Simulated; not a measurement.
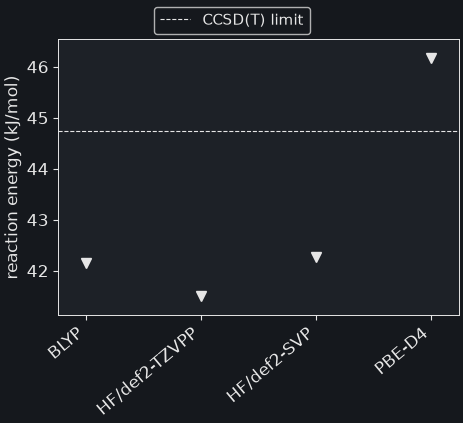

Electronic reaction energy of C₂H₆OS (CSCO) + MgH₂S ([MgH][SH]) → CH₄MgS (C[S][MgH]) + CH₄OS (OCS) (SMILES in brackets) at several levels (functionals in def2-TZVPP unless a basis is named), isolated molecules at PBE0-D4 triple-zeta geometries, minima by their frequencies, no zero-point or thermal terms. The line is frozen-core CCSD(T) at the basis limit (MP2 extrapolated from triple and quadruple zeta, plus CCSD(T) less MP2 in a smaller set). No dispersion term is added to BLYP. The distance of HF/def2-SVP to the limit includes basis error.

> What do zero-point energy and temperature add?

Zero-point change 0.4 kJ/mol; at 298.15 K and 1 bar the CCSD(T) limit plus thermal terms gives an enthalpy of reaction of 45.8 and a free energy of 40.7 kJ/mol (harmonic PBE0-D4 modes, ideal gas).

> What range do the values span, the line included?

From 41.5 kJ/mol (HF/def2-TZVPP) to 46.2 kJ/mol (PBE-D4).

Known limits of this run: outer-core shells are correlated without core-valence functions, which makes the correlated values less sure; one conformer of each flexible molecule.
